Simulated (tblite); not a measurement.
# InPH4O (SMILES O[PH][InH2]) at GFN1-xTB

What is the vertical ionisation energy of InPH4O at GFN1-xTB? The job is set up through an ASE script.

Program for the calculation: tblite 0.8.0.

11 further runs of the same task are left out: 11 set aside as unsound or not needed.

## 1. The system as given

InPH4O has 7 atoms, charge 0, and is taken as a singlet. SMILES: `O[PH][InH2]`. Geometry: relaxed at PBE0-D4/def2-TZVP. This is one conformer, not always the lowest.

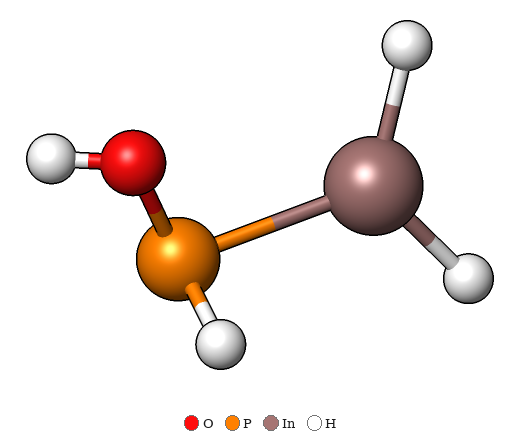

Viewed from a chosen angle; oxygen red, phosphorus orange, indium brown, hydrogen white.

## 2. Energy and forces at GFN1-xTB

The input, molecule.xyz:

```xyz
7

O     -1.844500     0.146900     0.079200
P     -0.622800    -0.370000    -0.935500
In     1.396900     0.365900     0.345900
H     -2.634300     0.311800    -0.441900
H     -0.483700    -1.722100    -0.492200
H      1.278200     1.623200     1.518000
H      2.910100    -0.355700    -0.073500
```

The input, script.py:

```python
import json
import numpy as np
from ase.io import read
from tblite.ase import TBLite
from ase.units import Debye

atoms = read("molecule.xyz")
start = atoms.get_positions()

atoms.calc = TBLite(
    method="GFN1-xTB",
    multiplicity=1,
    accuracy=0.1,
    spin_polarization=1.0,
)
print(f"Energy: {atoms.get_potential_energy():.6f} eV")
print(f"Dipole: {np.linalg.norm(atoms.get_dipole_moment()) / Debye:.4f} D")
for a, q in zip(atoms, atoms.get_charges()):
    print(f"{a.symbol}{a.index + 1} {q:+.4f}")
print("Forces (eV/angstrom):")
for a, F in zip(atoms, atoms.get_forces()):
    print(f"{a.symbol:<2} {F[0]:11.6f} {F[1]:11.6f} {F[2]:11.6f}")
json.dump(dict(energy=atoms.get_potential_energy(), forces=atoms.get_forces().tolist(), dipole=atoms.get_dipole_moment().tolist(), charges=atoms.get_charges().tolist(),
               symbols=atoms.get_chemical_symbols(), start=start.tolist(), final=atoms.positions.tolist()), open("results.json", "w"))
```

Run with:

```sh
python script.py
```

Output:

```text
------------------------------------------------------------
  cycle        total energy    energy error   density error
------------------------------------------------------------
      1     -10.94104837441  -1.0987392E+01   2.7101631E-01
      2     -10.99349139932  -5.2443025E-02   1.2191969E-01
      3     -10.95446094094   3.9030458E-02   1.1809278E-01
      4     -11.03161618928  -7.7155248E-02   2.4166773E-02
      5     -11.03191035641  -2.9416714E-04   4.2746977E-03
      6     -11.03192452667  -1.4170259E-05   9.1030954E-04
      7     -11.03192611894  -1.5922628E-06   2.0549234E-04
      8     -11.03192621747  -9.8533832E-08   5.3765799E-05
      9     -11.03192622296  -5.4915823E-09   1.3802034E-05
     10     -11.03192622293   3.1354475E-11   6.6413761E-06
     11     -11.03192622307  -1.3666401E-10   7.6575926E-07
------------------------------------------------------------

 total:                                   0.007 sec
Energy: -300.194003 eV
Dipole: 1.2642 D
O1 -0.5009
P2 +0.0749
In3 +0.3140
H4 +0.3424
H5 +0.0009
H6 -0.1064
H7 -0.1250
Forces (eV/angstrom):
O    -0.297872   -0.123749   -0.107271
P     0.202747   -0.159458   -0.667441
In   -0.038025   -0.053714    0.008267
H    -0.098776    0.044714    0.303237
H    -0.249745    0.058095    0.177440
H     0.151693    0.240505    0.260975
H     0.329977   -0.006392    0.024793
```

Run time: 0.88 s. Hardware: 1 thread of Intel Xeon at 2.70GHz, shared host.

## 3. The doublet cation

The input, script.py:

```python
import json
import numpy as np
from ase import Atoms
from ase.units import Bohr
from tblite.ase import TBLite
from ase.units import kJ, mol as mol_
from ase.units import Debye

system = Atoms(["O", "P", "In", "H", "H", "H", "H"], positions=Bohr * np.array([
    [-3.485600, 0.277601, 0.149666],
    [-1.176921, -0.699199, -1.767839],
    [2.639758, 0.691451, 0.653656],
    [-4.978106, 0.589217, -0.835070],
    [-0.914061, -3.254297, -0.930123],
    [2.415448, 3.067403, 2.868604],
    [5.499292, -0.672176, -0.138895],
]))
start = system.get_positions()

system.calc = TBLite(
    method="GFN1-xTB",
    charge=1,
    multiplicity=2,
    accuracy=0.1,
    spin_polarization=1.0,
    verbosity=0,
)
print(f"E: {system.get_potential_energy() / (kJ / mol_):.6f} kJ/mol")
print(f"Dipole: {np.linalg.norm(system.get_dipole_moment()) / Debye:.4f} D")
for a, q in zip(system, system.get_charges()):
    print(f"{a.symbol}{a.index + 1} {q:+.4f}")
print("Forces (eV/angstrom):")
for a, F in zip(system, system.get_forces()):
    print(f"{a.symbol:<2} {F[0]:11.6f} {F[1]:11.6f} {F[2]:11.6f}")
json.dump(dict(energy=system.get_potential_energy(), forces=system.get_forces().tolist(), dipole=system.get_dipole_moment().tolist(), charges=system.get_charges().tolist(),
               symbols=system.get_chemical_symbols(), start=start.tolist(), final=system.positions.tolist()), open("results.json", "w"))
```

Run with:

```sh
python script.py
```

Output:

```text
E: -27747.750958 kJ/mol
Dipole: 1.9013 D
O1 -0.4214
P2 +0.2286
In3 +0.6616
H4 +0.4239
H5 +0.1005
H6 +0.0135
H7 -0.0067
Forces (eV/angstrom):
O     1.401148   -0.873126   -1.390454
P    -1.433172   -0.019885    0.546344
In    1.652905    0.659994    0.845412
H    -0.500793    0.252915    0.316280
H    -0.284117    0.268236    0.041315
H    -0.392947   -0.173708   -0.191714
H    -0.443025   -0.114427   -0.167183
```

Run time: 0.25 s. Hardware: 1 thread of Intel Xeon at 2.70GHz, shared host.

## 4. Outcome

At GFN1-xTB:

| quantity | value |
| --- | --- |
| singlet InPH4O: total energy | -11.03193 Eh |
| singlet InPH4O: dipole moment | 1.26 D |
| singlet InPH4O: largest force on an atom | 0.716 eV/Å |
| doublet cation: total energy | -10.56856 Eh |
| doublet cation: largest force on an atom | 2.158 eV/Å |
| vertical ionisation energy (to the doublet cation) | 12.609 eV |

What this shows: Removing an electron at fixed nuclei costs 12.61 eV (1217 kJ/mol). The largest force (singlet InPH4O) is 0.72 eV/Å: the shape isn't a stationary point for this species at this level. xTB total energies overstate such differences by several eV unless an empirical shift is taken off; none is applied here. Mulliken charges (singlet InPH4O) run from -0.50 on O1 to +0.34 on H4. Mulliken charges (doublet cation) run from -0.42 on O1 to +0.66 on In3.
